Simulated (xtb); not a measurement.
Run report: C6H4F2, frequency calculation (part 1 of 2)

The run: frequency calculation of C6H4F2. Method and program: GFN2-xTB (xtb 6.7.1 later snapshot).

The geometry was optimised with GFN2-xTB.

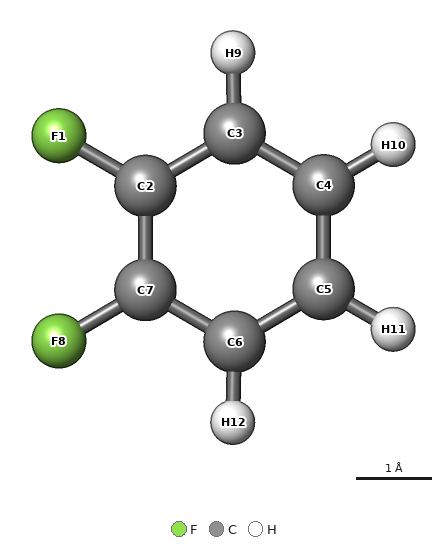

Fig. 1: The input geometry (ball-and-stick view, seen on its broad side; atoms are numbered from 1 in the order of the input).

Input file (mol.xyz):
```
12

F      0.54920    -1.26628     2.30882
C      0.28160    -0.62670     1.15759
C      0.95920     0.53968     0.85166
C      0.68193     1.19696    -0.33463
C     -0.26585     0.69170    -1.20858
C     -0.94496    -0.47550    -0.90420
C     -0.66933    -1.13366     0.28070
F     -1.32760    -2.26697     0.57804
H      1.69312     0.91497     1.54694
H      1.20941     2.10679    -0.57437
H     -0.47988     1.20616    -2.13219
H     -1.68684    -0.88714    -1.56978
```

File input.inp:
```
$symmetry
   desy=0.1
$end
```

Run as:
```bash
xtb --hess --chrg 0 --input input.inp --gfn 2 -- mol.xyz | tee run.log
```

Log:
```
* xtb version 6.7.1
   ID    Z sym.   atoms
    1    9 F      1, 8
    2    6 C      2-7
    3    1 H      9-12

           -------------------------------------------------
          |                Calculation Setup                |
           -------------------------------------------------

          program call               : xtb --hess --chrg 0 --input input.inp --gfn 2 -- mol.xyz
          coordinate file            : mol.xyz
          omp threads                :                     1

           -------------------------------------------------
          |                 G F N 2 - x T B                 |
           -------------------------------------------------

      * Hamiltonian:
        H0-scaling (s, p, d)           1.850000    2.230000    2.230000
        zeta-weighting                 0.500000
      * Dispersion:
        s8                             2.700000
        a1                             0.520000
        a2                             5.000000
        s9                             5.000000
      * Repulsion:
        kExp                           1.500000    1.000000
        rExp                           1.000000
      * Coulomb:
        alpha                          2.000000
        third order                    shell-resolved
        anisotropic                    true
        a3                             3.000000
        a5                             4.000000
        cn-shift                       1.200000
        cn-exp                         4.000000
        max-rad                        5.000000

          ...................................................
          :                      SETUP                      :
          :.................................................:
          :  # basis functions                  36          :
          :  # atomic orbitals                  36          :
          :  # shells                           20          :
          :  # electrons                        42          :
          :  max. iterations                   250          :
          :  Hamiltonian                  GFN2-xTB          :
          :  restarted?                      false          :
          :  GBSA solvation                  false          :
          :  PC potential                    false          :
          :  electronic temp.          300.0000000     K    :
          :  accuracy                    1.0000000          :
          :  -> integral cutoff          0.2500000E+02      :
          :  -> integral neglect         0.1000000E-07      :
          :  -> SCF convergence          0.1000000E-05 Eh   :
          :  -> wf. convergence          0.1000000E-03 e    :
          :  Broyden damping             0.4000000          :
          :  net charge                          0          :
          :  unpaired electrons                  0          :
          ...................................................

 iter      E             dE          RMSdq      gap      omega  full diag
   1    -24.6121852 -0.246122E+02  0.420E+00    4.34       0.0  T
   2    -24.6301010 -0.179158E-01  0.250E+00    4.56       1.0  T
   3    -24.6249825  0.511853E-02  0.103E+00    4.33       1.0  T
   4    -24.6337149 -0.873245E-02  0.277E-01    4.56       1.0  T
   5    -24.6340548 -0.339907E-03  0.886E-02    4.55       1.0  T
   6    -24.6340999 -0.450557E-04  0.392E-02    4.53       1.0  T
   7    -24.6341037 -0.385033E-05  0.157E-02    4.53       1.8  T
   8    -24.6341039 -0.118830E-06  0.176E-03    4.53      16.4  T
   9    -24.6341039 -0.158019E-07  0.781E-04    4.53      36.9  T
  10    -24.6341039 -0.473182E-09  0.615E-05    4.53     469.2  T

   *** convergence criteria satisfied after 10 iterations ***

         #    Occupation            Energy/Eh            Energy/eV
      -------------------------------------------------------------
         1        2.0000           -0.8303312             -22.5945
       ...           ...                  ...                  ...
        15        2.0000           -0.5081034             -13.8262
        16        2.0000           -0.4899791             -13.3330
        17        2.0000           -0.4861956             -13.2301
        18        2.0000           -0.4685382             -12.7496
        19        2.0000           -0.4522566             -12.3065
        20        2.0000           -0.4343965             -11.8205
        21        2.0000           -0.4228922             -11.5075 (HOMO)
        22                         -0.2562466              -6.9728 (LUMO)
        23                         -0.2519703              -6.8565
        24                         -0.1230265              -3.3477
        25                          0.0273267               0.7436
        26                          0.0547817               1.4907
       ...                                ...                  ...
        36                          0.6393156              17.3967
      -------------------------------------------------------------
                  HL-Gap            0.1666456 Eh            4.5347 eV
             Fermi-level           -0.3395694 Eh           -9.2402 eV

 SCC (total)                   0 d,  0 h,  0 min,  0.005 sec
 SCC setup                      ...        0 min,  0.000 sec (  1.234%)
 Dispersion                     ...        0 min,  0.000 sec (  1.030%)
 classical contributions        ...        0 min,  0.000 sec (  0.139%)
 integral evaluation            ...        0 min,  0.001 sec ( 13.722%)
 iterations                     ...        0 min,  0.003 sec ( 53.584%)
 molecular gradient             ...        0 min,  0.001 sec ( 28.514%)
 printout                       ...        0 min,  0.000 sec (  1.594%)

         :::::::::::::::::::::::::::::::::::::::::::::::::::::
         ::                     SUMMARY                     ::
         :::::::::::::::::::::::::::::::::::::::::::::::::::::
         :: total energy             -24.331724642524 Eh    ::
         :: gradient norm              0.000064015140 Eh/a0 ::
         :: HOMO-LUMO gap              4.534656466294 eV    ::
         ::.................................................::
         :: SCC energy               -24.634094607354 Eh    ::
         :: -> isotropic ES            0.022832520785 Eh    ::
         :: -> anisotropic ES         -0.000083294737 Eh    ::
         :: -> anisotropic XC          0.000310152562 Eh    ::
         :: -> dispersion             -0.008505995977 Eh    ::
         :: repulsion energy           0.302369964830 Eh    ::
         :: add. restraining           0.000000000000 Eh    ::
         :: total charge              -0.000000000000 e     ::
         :::::::::::::::::::::::::::::::::::::::::::::::::::::

           -------------------------------------------------
          |                Numerical Hessian                |
           -------------------------------------------------
step length          :   0.00500
SCC accuracy         :   0.30000
Hessian scale factor :   1.00000
frozen atoms in %    :   0.00000    0
RMS gradient         :   0.00006
estimated CPU  time      0.00 min

writing file <hessian>, containing the non-mass-weighted Hessian matrix in atomic units (Eₕ/Bohr²).

 projected vibrational frequencies (cm⁻¹)
eigval :       -0.00    -0.00    -0.00     0.00     0.00     0.00
eigval :      172.06   256.42   272.96   406.28   428.43   515.38
eigval :      516.67   546.15   653.18   777.31   790.26   816.09
eigval :      876.94   911.39   925.49  1074.92  1098.01  1172.50
eigval :     1185.11  1232.67  1268.25  1317.96  1435.77  1486.02
eigval :     1589.57  1593.69  3098.02  3105.74  3114.80  3117.18
           -------------------------------------------------
          |                Property Printout                |
           -------------------------------------------------

    * Orbital Energies and Occupations

         #    Occupation            Energy/Eh            Energy/eV
      -------------------------------------------------------------
         1        2.0000           -0.8303316             -22.5945
       ...           ...                  ...                  ...
         9        2.0000           -0.5581018             -15.1867
        10        2.0000           -0.5572066             -15.1624
        11        2.0000           -0.5541869             -15.0802
        12        2.0000           -0.5282607             -14.3747
        13        2.0000           -0.5265964             -14.3294
        14        2.0000           -0.5155864             -14.0298
        15        2.0000           -0.5081037             -13.8262
        16        2.0000           -0.4899791             -13.3330
        17        2.0000           -0.4861957             -13.2301
        18        2.0000           -0.4685380             -12.7496
        19        2.0000           -0.4522567             -12.3065
        20        2.0000           -0.4343964             -11.8205
        21        2.0000           -0.4228922             -11.5075 (HOMO)
        22                         -0.2562464              -6.9728 (LUMO)
        23                         -0.2519702              -6.8565
        24                         -0.1230263              -3.3477
        25                          0.0273266               0.7436
        26                          0.0547817               1.4907
        27                          0.1214668               3.3053
        28                          0.1376029               3.7444
        29                          0.1636291               4.4526
        30                          0.1764660               4.8019
        31                          0.3645529               9.9200
        32                          0.3807538              10.3608
       ...                                ...                  ...
        36                          0.6393158              17.3967
      -------------------------------------------------------------
                  HL-Gap            0.1666458 Eh            4.5347 eV
             Fermi-level           -0.3395693 Eh           -9.2402 eV

     #   Z          covCN         q      C6AA      α(0)
     1   9          0.787    -0.203    11.266     3.965
     2   6          2.780     0.156    24.603     8.124
     3   6          2.920    -0.049    29.209     8.863
     4   6          2.922    -0.033    28.815     8.803
     5   6          2.922    -0.033    28.815     8.803
     6   6          2.920    -0.049    29.209     8.863
     7   6          2.780     0.156    24.604     8.124
     8   9          0.787    -0.203    11.266     3.965
     9   1          0.926     0.071     2.076     2.253
    10   1          0.926     0.057     2.232     2.336
    11   1          0.926     0.057     2.232     2.336
    12   1          0.926     0.071     2.076     2.253

 Mol. C6AA /au·bohr⁶  :       1920.351685
 Mol. C8AA /au·bohr⁸  :      46846.797651
 Mol. α(0) /au        :         68.688245

Wiberg/Mayer (AO) data.
largest (>0.10) Wiberg bond orders for each atom

 ---------------------------------------------------------------------------
     #   Z sym  total        # sym  WBO       # sym  WBO       # sym  WBO
```

The xtb run behind this (12 atoms in its input) took 0.28 s (wall time) on one thread of Arm Neoverse V2. The host was shared, so the time is rough.
